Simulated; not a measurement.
# 1T-PdSeTe monolayer in a perpendicular field

Aim: how the 1T-PdSeTe monolayer screens a field along its normal, and what the field does to its bands. A positive field points along +c.

Program: an electronic-structure code. Level of theory: plane-wave DFT, r2SCAN-D4, built-in PAW, in the first sound run; inputs show where later runs differ. Results are calculated unless marked as measured.

### Step 1. Starting point

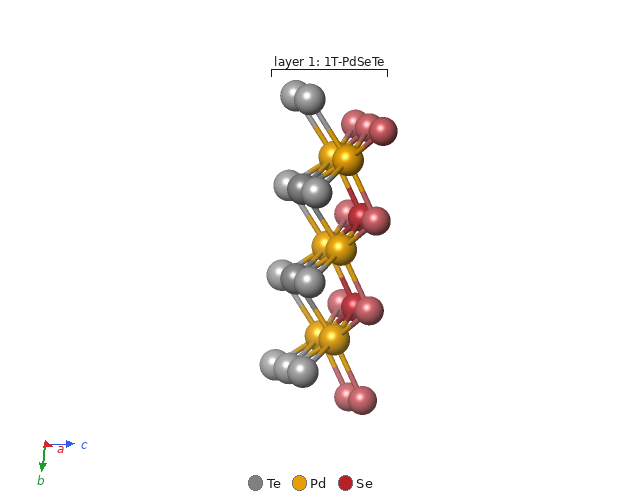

The starting structure, seen from the side, with the c axis across the page (tellurium grey, palladium orange, selenium red). 1×2×1 cells are drawn. Some periodic images of atoms are drawn too.

The cell holds 3 atoms: 1 Te, 1 Pd and 1 Se. Cell: a = 3.880 Å, b = 3.880 Å, c = 35.961 Å, α = 90.0°, β = 90.0°, γ = 120.0°. Vacuum lies along c.

### Step 2. Relaxing the slab

The starting cell is a guess, so the in-plane lattice and the atoms are relaxed first, with the slab cut off from its images along the normal.

File input.yaml:

```yaml
crystal:
  lattice:
    - [3.88, 0.0, 0.0]
    - [-1.94, 3.3601785667, 0.0]
    - [0.0, 0.0, 35.9605597243]
  atoms:
    - { symbol: Te, position: [0.6666666667, 0.3333333333, 0.4657880781] }
    - { symbol: Pd, position: [0.0, 0.0, 0.5052098081] }
    - { symbol: Se, position: [0.3333333333, 0.6666666667, 0.5342119219] }
  periodic: [true, true, false]
kpoints:
  mp_grid: { grid: [12, 12, 1] }
hamiltonian:
  xc: r2scan
  dispersion: d4
scf:
  occupations: { method: fermi_dirac, width: 0.05 }
  convergence: { dr2_threshold: 1.0e-09 }
relax:
  f_tol: 0.004
  max_steps: 90
  cell: {}
output:
  write_potential: true
  write_density: true
  volumetric_format: npy
```

Run with:

```sh
> dft run input.yaml --threads 4 --pin off --max-ram 6144MiB --backend cpu --events-out ev --progress --plain --runs-dir out
```

Numbers of over 12 decimals in the logs are rounded to 6 here.

Output:

```text
Warning: relax.cell: scf.convergence.dr2_threshold = 1e-9 eV is looser than the 1.93217363901e-10 eV advised for a relaxation that steers and ends on the stress (1e-10 eV for each atom of the cell: 3, times the square of relax.cell.stress_2d_tol = 0.05 N/m over 12.5 Å (the atoms' height at the walk's start and 5 Å past either face), 4.013e-2 GPa, over a crystal's default 0.05). What an SCF threshold leaves in a stress goes as its square root, and in the free energy as the threshold itself, and one threshold admits the most on a small cell: [figures from the program's tests cut] Set scf.convergence.dr2_threshold to 1.93217363901e-10 eV or tighter. [rest of the remark cut]
Engine: dft, x86_64-unknown-linux-gnu
Pseudopotentials: kind: paw
Pseudopotential: Te, paw, valence charge 16, recommended cutoff 500 eV (meta_gga), Te.paw
Pseudopotential: Pd, paw, valence charge 18, recommended cutoff 500 eV (meta_gga), Pd.paw
Pseudopotential: Se, paw, valence charge 16, recommended cutoff 500 eV (meta_gga), Se.paw
Functional definition: r2SCAN
  parameter k0 = 0.174
  parameter k1 = 0.065
  parameter a1 = 4.9479
  exchange = r2scan_x(k0 = k0, k1 = k1, a1 = a1)
  correlation = r2scan_c
Crystal: 3 atoms, lattice volume = 468.836 Å³
Basis set: ecut = 500 eV, 11873 PW (Γ), exchange–correlation on 120×120×1080 points (64 copies of the dense FFT grid, shifted against one another)
Bands: 30, of which v1, the nominal top of the filled ones, is band 25 counted from 1 (24 counted from 0)
Symmetry: 6 space group operations
Space group: P3m1 (ITA 156), of the structure as read, at distance tolerance 7.8e-5 Å
k-points: 19 of 144 (time reversal used)
Non-local potential: Te, projectors of the file, l = 0: 2, l = 1: 2, l = 2: 2, l = 3: 2
Non-local potential: Pd, projectors of the file, l = 0: 2, l = 1: 2, l = 2: 2, l = 3: 1
Non-local potential: Se, projectors of the file, l = 0: 2, l = 1: 2, l = 2: 3, l = 3: 1
PAW form: soft (Blöchl's): semilocal exchange-correlation on the pseudo side does not see the compensation charge
PAW frozen core: Te, regenerated for the run's functional (the file was generated under x = pbe(κ = 0.804, μ = 0.219515), c = pbe(β = 0.066725))
PAW frozen core: Pd, regenerated for the run's functional (the file was generated under x = pbe(κ = 0.804, μ = 0.219515), c = pbe(β = 0.066725))
PAW frozen core: Se, regenerated for the run's functional (the file was generated under x = pbe(κ = 0.804, μ = 0.219515), c = pbe(β = 0.066725))
PAW one-centre angular grid: Te, 590 points (default); XC on 160 Gauss nodes
PAW one-centre angular grid: Pd, 590 points (default); XC on 160 Gauss nodes
PAW one-centre angular grid: Se, 590 points (default); XC on 160 Gauss nodes
Initial density: superposition of atomic densities (neutral atoms: chi_scale 0, normalization atom), corrected by the library's trained network
Initial wavefunctions: pseudopotential atomic-orbital guess
Functional: x = r2scan, c = r2scan; τ floored in thin density (d = 2e-4 eV/Å³)
SCF iter   1: F=—  HF=-19459.453669 eV  |F-HF|=—  |Δ(HF+E_count)|=         —  Δρ=3.37e-3  dr2=1.78e-1  dr2_τ=3.37e-2  ethr=1.77e-3  ⟨swp⟩=16.6  Hψ=4423  notcnv=0
preconditioner: auto → Resta (q_TF=auto, 1.879 Å⁻¹)  ε∞=1.7  [insulator: Δε(μ)=0.459 eV  Ē_g=9.315 eV  σ=0.050 eV  W_gap=0.98  n_scr=38 (ndim 8)  ℏωp=8.0 eV  f_vac=0.821  D(μ)=0.05/eV (n_scr^D=0)  ε∞_Penn≈1.7  vacuum switching on, ρ_ref=6.3e-3 e/Å³]
SCF iter   2: F=—  HF=-19459.554634 eV  |F-HF|=—  |Δ(HF+E_count)|=   1.01e-1  Δρ=4.58e-3  dr2=1.05e0  dr2_τ=6.60e-3  ethr=3.55e-4  ⟨swp⟩=6.2  Hψ=1653  notcnv=0  defer=2  recentre
preconditioner: auto → LDOS  [insulator: Δε(μ)=0.288 eV  Ē_g=9.190 eV  σ=0.050 eV  W_gap=0.88  n_scr=38 (ndim 8)  ℏωp=8.0 eV  f_vac=0.821  D(μ)=0.23/eV (n_scr^D=2)  ε∞_Penn≈1.8  β→1.0]
SCF iter   3: F=—  HF=-19459.474270 eV  |F-HF|=—  |Δ(HF+E_count)|=   8.04e-2  Δρ=2.07e-3  dr2=5.86e-2  dr2_τ=4.61e-4  ethr=3.55e-4  ⟨swp⟩=5.6  Hψ=1612  notcnv=0  defer=2
SCF iter   4: F=—  HF=-19459.470452 eV  |F-HF|=—  |Δ(HF+E_count)|=   3.82e-3  Δρ=4.74e-4  dr2=1.31e-3  dr2_τ=1.05e-4  ethr=1.17e-4  ⟨swp⟩=3.9  Hψ=987  notcnv=0  defer=2
SCF iter   5: F=—  HF=-19459.470321 eV  |F-HF|=—  |Δ(HF+E_count)|=   1.31e-4  Δρ=2.51e-4  dr2=2.97e-4  dr2_τ=4.93e-6  ethr=2.61e-6  ⟨swp⟩=3.8  Hψ=1409  notcnv=0  defer=2
SCF iter   6: F=—  HF=-19459.470359 eV  |F-HF|=—  |Δ(HF+E_count)|=   3.76e-5  Δρ=1.64e-4  dr2=1.46e-4  dr2_τ=1.13e-5  ethr=5.93e-7  ⟨swp⟩=2.9  Hψ=1284  notcnv=0  defer=2
SCF iter   7: F=—  HF=-19459.470328 eV  |F-HF|=—  |Δ(HF+E_count)|=   3.07e-5  Δρ=3.92e-5  dr2=5.83e-6  dr2_τ=6.38e-7  ethr=2.93e-7  ⟨swp⟩=3.8  Hψ=1289  notcnv=0  defer=2
SCF iter   8: F=—  HF=-19459.470331 eV  |F-HF|=—  |Δ(HF+E_count)|=   2.76e-6  Δρ=9.02e-6  dr2=2.56e-7  dr2_τ=2.20e-8  ethr=1.17e-8  ⟨swp⟩=3.8  Hψ=1247  notcnv=0  defer=2
SCF iter   9: F=—  HF=-19459.470167 eV  |F-HF|=—  |Δ(HF+E_count)|=   1.63e-4  Δρ=3.66e-6  dr2=7.33e-8  dr2_τ=2.72e-9  ethr=5.11e-10  ⟨swp⟩=3.3  Hψ=1189  notcnv=0  defer=2
SCF iter  10: F=—  HF=-19459.470167 eV  |F-HF|=—  |Δ(HF+E_count)|=   5.97e-9  Δρ=4.37e-7  dr2=1.20e-9  dr2_τ=8.54e-11  ethr=1.47e-10  ⟨swp⟩=2.8  Hψ=1092  notcnv=0  defer=2
SCF iter  11: F=-19459.470167 eV  HF=-19459.470167 eV  |F-HF|=7.20e-10  |Δ(HF+E_count)|=   1.58e-9  Δρ=1.05e-7  dr2=1.04e-10  dr2_τ=6.39e-12  ethr=2.00e-12  ⟨swp⟩=12.6  Hψ=4253  notcnv=0
SCF 1 converged in 11 iterations: F = -19459.470167 eV  dr2 = 1.04e-10
  greatest PAW one-centre occupation: 1.003 electrons in one spin orbital (limit 2), on the Pd atom at site 1 (counted from 0), in its partial waves of l = 0
relax step   1: F+E_penalty+E_count = -19459.47016731 eV  Δ(F+E_penalty+E_count) = +0.000e0 eV  max|allowed force component| = 1.858e0 eV/Å  Δτ_max = 0.0000 Å  P = +1.940 N/m  Ω = 468.836 Å³  fix = [c, alpha, beta]  reactions: c +0.000 N/m  (11 SCF iters, accepted)
Crystal: 3 atoms, lattice volume = 465.998 Å³
Basis set: ecut = 500 eV, 11705 PW (Γ), exchange–correlation on 120×120×1080 points (64 copies of the dense FFT grid, shifted against one another)
Initial density: handed on by an earlier stage of this run
Initial wavefunctions: those handed on with the density
iter 1 solved again at ethr=3.69e-4 eV; its pass at ethr=3.10e-3 eV (dr2=1.85e-1 eV) is discarded
SCF iter   1: F=—  HF=-19459.286517 eV  |F-HF|=—  |Δ(HF+E_count)|=         —  Δρ=7.53e-3  dr2=1.85e-1  dr2_τ=1.16e0  ethr=3.69e-4  ⟨swp⟩=2.3  Hψ=3801  notcnv=0
[...]
SCF iter   9: F=—  HF=-19459.683007 eV  |F-HF|=—  |Δ(HF+E_count)|=   3.25e-8  Δρ=1.83e-6  dr2=3.47e-8  dr2_τ=6.53e-10  ethr=1.84e-10  ⟨swp⟩=3.2  Hψ=1257  notcnv=0  defer=1
SCF iter  10: F=—  HF=-19459.683007 eV  |F-HF|=—  |Δ(HF+E_count)|=   1.16e-9  Δρ=4.92e-7  dr2=2.94e-9  dr2_τ=3.63e-11  ethr=6.95e-11  ⟨swp⟩=2.4  Hψ=851  notcnv=0  defer=1
SCF iter  11: F=-19459.683007 eV  HF=-19459.683007 eV  |F-HF|=3.64e-11  |Δ(HF+E_count)|=  5.28e-10  Δρ=1.70e-7  dr2=1.73e-10  dr2_τ=6.91e-12  ethr=2.00e-12  ⟨swp⟩=11.9  Hψ=4143  notcnv=0
SCF 3 converged in 11 iterations: F = -19459.683007 eV  dr2 = 1.73e-10
relax step   3: F+E_penalty+E_count = -19459.68300700 eV  Δ(F+E_penalty+E_count) = -1.856e-2 eV  max|allowed force component| = 2.309e-1 eV/Å  Δτ_max = 0.0330 Å  P = -0.200 N/m  Ω = 460.979 Å³  energy of the carried Pulay correction = +5.138e-4 eV  fix = [c, alpha, beta]  reactions: c -0.000 N/m  (11 SCF iters, accepted)
[...]
relax step   4: F+E_penalty+E_count = -19459.68689050 eV  Δ(F+E_penalty+E_count) = -3.884e-3 eV  max|allowed force component| = 1.789e-2 eV/Å  Δτ_max = 0.0171 Å  P = -0.090 N/m  Ω = 457.795 Å³  energy of the carried Pulay correction = +7.245e-4 eV  fix = [c, alpha, beta]  reactions: c -0.000 N/m  (10 SCF iters, accepted)
[...]
relax step   5: F+E_penalty+E_count = -19459.68718926 eV  Δ(F+E_penalty+E_count) = -2.988e-4 eV  max|allowed force component| = 6.664e-3 eV/Å  Δτ_max = 0.0051 Å  P = -0.014 N/m  Ω = 456.395 Å³  energy of the carried Pulay correction = +8.177e-4 eV  fix = [c, alpha, beta]  reactions: c -0.000 N/m  (9 SCF iters, accepted)
[...]
relax step   6: F+E_penalty+E_count = -19459.68720827 eV  Δ(F+E_penalty+E_count) = -1.901e-5 eV  max|allowed force component| = 1.472e-4 eV/Å  Δτ_max = 0.0008 Å  P = -0.001 N/m  Ω = 456.191 Å³  energy of the carried Pulay correction = +8.312e-4 eV  fix = [c, alpha, beta]  reactions: c -0.000 N/m  (7 SCF iters, accepted)
Initial wavefunctions: pseudopotential atomic-orbital guess (no wavefunctions were taken with the density)
iter 1 solved again at ethr=2.33e-6 eV; its pass at ethr=3.10e-3 eV (dr2=1.17e-3 eV) is discarded
SCF iter   1: F=—  HF=-19459.686615 eV  |F-HF|=—  |Δ(HF+E_count)|=         —  Δρ=2.93e-5  dr2=5.32e-7  dr2_τ=3.66e-6  ethr=2.33e-6  ⟨swp⟩=5.1  Hψ=6046  notcnv=0
eigensolver tolerance schedule: the retry pair's looser diagonalisation over-reported the residual by 2190.58 of it (diagonalisation noise at an unbounded share of the residual, at the tolerance the schedule requests for it); recorded, not acted on — ethr = c·dr2/N_el stays at c = 1.0e-1
preconditioner: auto → Resta (q_TF=auto, 1.887 Å⁻¹)  ε∞=1.8  [insulator: Δε(μ)=0.511 eV  Ē_g=9.161 eV  σ=0.050 eV  W_gap=0.98  n_scr=20 (ndim 8)  ℏωp=8.2 eV  f_vac=0.814  D(μ)=0.02/eV (n_scr^D=0)  ε∞_Penn≈1.8  vacuum switching on, ρ_ref=6.1e-3 e/Å³]
SCF iter   2: F=—  HF=-19459.686455 eV  |F-HF|=—  |Δ(HF+E_count)|=   1.61e-4  Δρ=1.25e-5  dr2=1.51e-7  dr2_τ=8.06e-8  ethr=1.06e-9  ⟨swp⟩=4.6  Hψ=1792  notcnv=0
SCF iter   3: F=—  HF=-19459.686455 eV  |F-HF|=—  |Δ(HF+E_count)|=   2.85e-7  Δρ=1.20e-5  dr2=1.11e-6  dr2_τ=6.51e-8  ethr=3.01e-10  ⟨swp⟩=3.0  Hψ=1215  notcnv=0  recentre
SCF iter   4: F=—  HF=-19459.686455 eV  |F-HF|=—  |Δ(HF+E_count)|=   1.29e-7  Δρ=2.54e-6  dr2=1.18e-7  dr2_τ=4.58e-9  ethr=3.01e-10  ⟨swp⟩=3.3  Hψ=1102  notcnv=0
SCF iter   5: F=—  HF=-19459.686455 eV  |F-HF|=—  |Δ(HF+E_count)|=   5.64e-9  Δρ=1.32e-6  dr2=3.91e-8  dr2_τ=2.03e-9  ethr=2.35e-10  ⟨swp⟩=2.1  Hψ=711  notcnv=0
SCF iter   6: F=—  HF=-19459.686455 eV  |F-HF|=—  |Δ(HF+E_count)|=   1.55e-9  Δρ=6.72e-7  dr2=2.80e-9  dr2_τ=3.58e-10  ethr=7.83e-11  ⟨swp⟩=2.2  Hψ=779  notcnv=0
SCF iter   7: F=-19459.686455 eV  HF=-19459.686455 eV  |F-HF|=2.33e-10  |Δ(HF+E_count)|=  3.49e-10  Δρ=1.78e-7  dr2=2.21e-10  dr2_τ=2.46e-11  ethr=2.00e-12  ⟨swp⟩=18.6  Hψ=4714  notcnv=0
SCF 7 converged in 7 iterations: F = -19459.686455 eV  dr2 = 2.21e-10
relax step   7: F+E_penalty+E_count = -19459.68645482 eV  Δ(F+E_penalty+E_count) = +7.535e-4 eV  max|allowed force component| = 3.190e-4 eV/Å  Δτ_max = 0.0000 Å  P = -0.006 N/m  Ω = 456.191 Å³  fix = [c, alpha, beta]  reactions: c -0.000 N/m  stress off target by 6.35e-3 N/m on what of the cell is left free  SCF on the basis re-selected at this cell (its energy is not comparable with the rows above)  (7 SCF iters)
basis re-selected at this cell: Δ(F+E_penalty+E_count) = +7.535e-4 eV, ΔP = -0.005 N/m vs the last step (what re-selecting the basis moved, of the pressure what is left beyond the Pulay correction that the steps carried, after the strain that the cell walked since its last selection, with what the two solves' SCF thresholds leave and, on support functions, any second-order correction that the steps lacked; it is no m [...]
WARN: The output density's exchange-correlation potential varies sharply where the density is thin. Do not read a vacuum level from v_tot or v_xc, or from such a field of the output density. On a cell that repeats whose density bears no net charge and no dipole along the vacuum's axis use v_es (v_loc + v_h of the components); under efield.dipole_correction with no amplitude use v_es + v_field, which holds any externa [...]
SCF converged after 7 iterations
Free energy (F): -19459.686455 eV
Harris-Foulkes:  -19459.686455 eV  (|F-HF|=2.33e-10)
Internal energy: -19459.686043 eV  (E = F + TS)
E sigma→0 (E₀):  -19459.686249 eV
Entropy (-TS):   -0.000412 eV (-0.137 meV/atom)
Fermi energy:    -5.002475 eV
--- Per-component energies (eV) ---
  E_band       = -1724.912682
  E_kinetic    = 811.729620
  E_local      = -141756.377045  (includes V_loc(G=0)·N_el)
  E_nonlocal   = -688.842478
  E_hartree    = 70430.231883
  E_xc         = -372.976107
  E_vxc        = -449.633058  (∫ρ·V_xc dr)
  E_paw        = -10383.221659  (= ΣΔE_a)
  E_vpaw       = -531.917305  (= ΣTr[D̂ρ^β])
  E_aug_tail   = -0.000142  (compensation charges beyond the density's cutoff)
  E_vtau       = 29.664012  (kinetic-family band-sum trace: ∫τ·v_τ [+ j·A + Jᵃ·Aᵃ] dr)
  E_ewald      = 62501.983511
  E_disp       = -0.281624  (pairwise vdW)
  E_core_change = -1.932001  (= ΣΔE_core)
  E_smearing   = -0.000412  (= −TS)
  E_closure    = 0.000000  (closes the sum)
  Σ components = -19459.686455   (vs F -19459.686455, Δ=0.00e0)
--- Forces (eV/Å), atoms counted from 1 ---
  atom   1  Te     0.00000000     0.00000000    -0.00031880
  atom   2  Pd    -0.00000000    -0.00000000     0.00013909
  atom   3  Se    -0.00000000    -0.00000000     0.00018027
  max |Σ_I F_I| component: 5.57e-7 eV/Å
--- 2D stress c σ (N/m, compression-positive) ---
       -0.006353      -0.000000      -0.000000
       -0.000000      -0.006353      -0.000000
       -0.000000      -0.000000      -0.000000
  P = ½ c Tr σ = -0.0064 N/m
--- Band table (eV; the first three rows and the last of 19) ---
  k-point 0: bands = [... 21 lower, -7.2421, -5.9647, -5.2213, -5.2213, -3.0721, -3.0721, -0.7590, -0.1507, ... 1 higher]
  k-point 1: bands = [... 21 lower, -7.3054, -5.8826, -5.4912, -5.2924, -3.5272, -3.1631, -0.6149, -0.0181, ... 1 higher]
  k-point 2: bands = [... 21 lower, -7.5310, -6.1346, -5.5955, -5.5359, -4.3680, -3.3262, -0.2885, 0.3005, ... 1 higher]
  k-point 18: bands = [... 21 lower, -8.5694, -7.7111, -7.2018, -7.0480, -4.7034, -3.9992, 0.7658, 1.9568, ... 1 higher]
  the weakly bound empty levels are not read free of the cell's end (no_gap_told)
--- Relaxed structure (6 steps of the walk, 6 accepted, 1 SCFs on fresh bases) ---
  F+E_penalty+E_count = -19459.68645482 eV   max|allowed force component| = 3.190e-4 eV/Å   (the final SCF, on the basis selected at the relaxed cell)
  cell:  # Å, volume = 456.1914 Å³
    - [3.827322, 0.0, 0]
    - [-1.913661, 3.314558, 0]
    - [0, 0, 35.9605597243]
  atoms:
    - { symbol: Te, position: [0.666667, 0.333333, 0.463219] }
    - { symbol: Pd, position: [0, 0, 0.502993] }
    - { symbol: Se, position: [0.333333, 0.666667, 0.538997] }
```

Elapsed: 69 s, on 4 threads of Intel Xeon Platinum 8559C (Emerald Rapids), shared host; peak memory 1.7 GiB.

Relaxation path:

```
step  energy less that of the first step (eV)  largest force component (eV/Å)  volume (Å³)
   1                                   0.0000                          1.8580       468.84
   2                                  -0.1943                          0.4541       466.00
   3                                  -0.2128                          0.2309       460.98
   4                                  -0.2167                          0.0179       457.80
   5                                  -0.2170                          0.0067       456.39
   6                                  -0.2170                          0.0001       456.19
  7*                                  -0.2163                          0.0003       456.19
```

Relaxation steps marked * repeat the geometry before them on a plane-wave basis chosen anew for their cell, so energy and pressure can jump there.

Forces are held to the 6 operations that the run works with; a distortion that breaks them can't arise in this run.

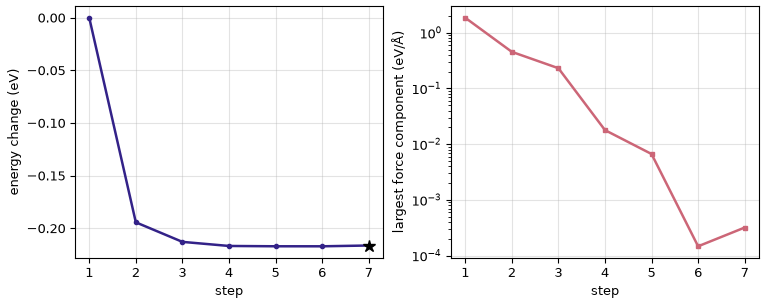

Energy and largest force along the relaxation. Stars mark steps on a basis chosen anew.

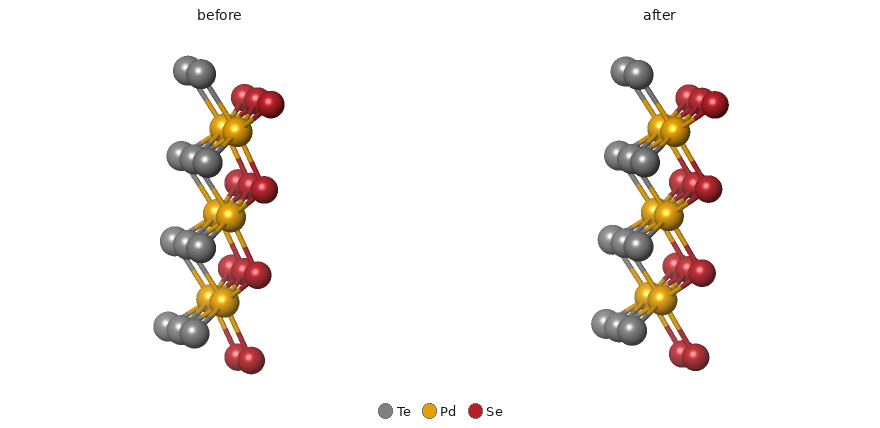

Before and after, at one scale.

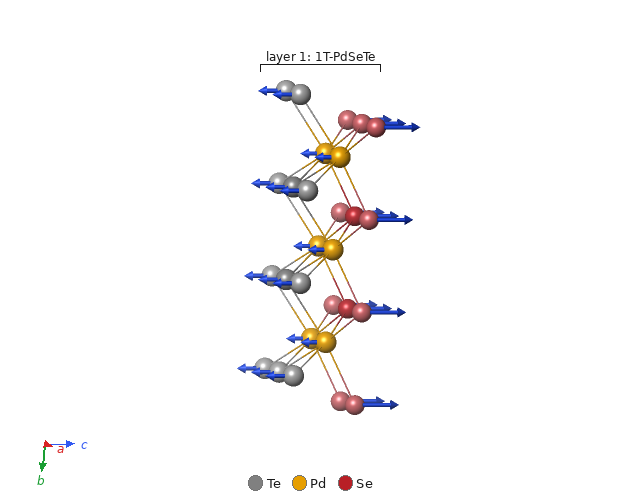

Displacements in the relaxation, exaggerated, measured against the changing cell; the longest in the cell stands for 0.17 Å. 1×2×1 cells are drawn. Some periodic images of atoms are drawn too.

```csv
cell as run,before,after,change
a (Å),3.880,3.827,-1.4 %
b (Å),3.880,3.827,-1.4 %
```

The atoms that moved most (Å, along periodic axes as changes of fractional coordinates times the final cell, across vacuum about the mean position):

```
atom     dx     dy      dz  length
 Se3  0.000  0.000   0.172   0.172
 Te1  0.000  0.000  -0.092   0.092
 Pd2  0.000  0.000  -0.080   0.080
```

The relaxed structure:

```
Te Pd Se
1.0
     3.82732    0.00000    0.00000
    -1.91366    3.31456    0.00000
     0.00000    0.00000   35.96056
Te Pd Se
1 1 1
Direct
  0.66667 0.33333 0.46322
  0.00000 0.00000 0.50299
  0.33333 0.66667 0.53900
```

This step gave:

```yaml
energy_at_zero_smearing: -19459.6862 eV
```

The lattice constant a goes from 3.880 to 3.827 Å.

(Part 1 of 4 ends here.)

[Logs are printed without paths, hosts, clocks, repeated set-up lines and the standing remarks that a program may print on its own settings, such as how far it seeks lower states.]

[Hosts, paths, dates, database ids (printed as entryN), source tags and the programs' standing remarks are cut or masked in the printed files.]

[Maps of the electrostatic potential energy from the program leave out the sawtooth potential of an applied field or a dipole correction, so their vacuum need not be flat; planar profiles and work functions include it.]
